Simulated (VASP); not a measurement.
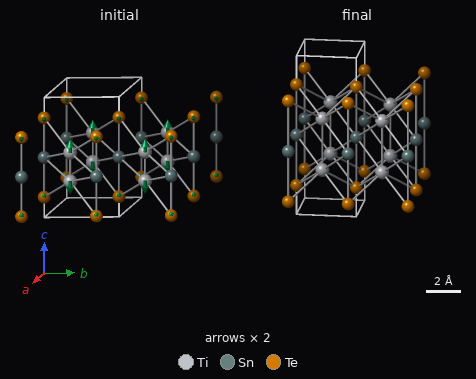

The structure of solid Ti2SnTe2 (a generated structure, set up in Cmmm) before (left) and after (right) a relaxation, at one scale. The green arrows give the displacements (the part carried along by the change of the cell is left out), 2 times their true length.

Style: ball-and-stick. Shown: the cell of the calculation, repeated 2 × 2 × 1 with one cell outlined, slightly off an axis.

The run lets cell and atoms move.

Theory: VASP, Kohn-Sham DFT of a periodic cell, PBE, VASP PAW PBE potentials, recommended.

Input file:
```
  ALGO = Fast
  EDIFF = 1E-4
  EDIFFG = -0.08
  ENCUT = 520
  GGA = PE
  IBRION = 2
  ISIF = 3
  ISMEAR = 0
  LASPH = T
  LCHARG = F
  LREAL = F
  LWAVE = F
  NELM = 60
  NSW = 24
  PREC = Normal
  SIGMA = 0.15
```

Run as
```bash
cat potpaw_PBE.64/Ti_sv/POTCAR potpaw_PBE.64/Sn_d/POTCAR potpaw_PBE.64/Te/POTCAR > POTCAR
mpirun -np 1 vasp_std > vasp.out
```

**Summarise the run.**

The relaxation stopped without meeting its thresholds, so the last structure isn't shown to be converged. The largest moves relative to the cell, 0.40 Å, are those of Ti atoms. By element the largest moves are Ti 0.40 Å, Te 0.13 Å. Sn stays in place. The volume changes by −8.7 %, with a = b 4.416 → 3.565 Å (−19.3 %), c 7.357 → 9.737 Å (+32.3 %), γ 109.2° → 89.7°. Some distances before and after: Ti–Ti 1.775 → 3.151 Å, Te–Te 2.495 → 3.558 Å, Te–Ti 3.917 → 2.934 Å, Te–Te 4.416 → 3.565 Å. New bonds form, among them: Te–Ti (3.92 → 2.93 Å). Bonds break, among them: Te–Te (2.50 → 3.56 Å). Among the angles between lasting bonds that change: Sn–Ti–Sn 141.7° → 116.1°, Ti–Sn–Ti 141.7° → 116.1°, Ti–Sn–Te 70.9° → 58.1°. The space group stays Cmmm (No. 65). The energy falls by 7.517 eV per cell of the calculation in 23 geometry steps. Largest force component: 7.5 eV/Å at the start, 0.12 eV/Å at the end. Pressure: 23.51 GPa at the start and −0.29 GPa at the end. It ran on 1 thread of Intel(R) Xeon(R) Platinum 8559C (Emerald Rapids), on a shared host.

Limits of the set-up: layers or molecules are held without a dispersion correction, so their spacing is unreliable.

Run time: the PBE cell relaxation behind this (5 atoms in its input) lasted 18 min of wall time on one MPI rank of Intel Xeon Platinum 8559C (Emerald Rapids). The machine was shared with other jobs, which can slow a run.
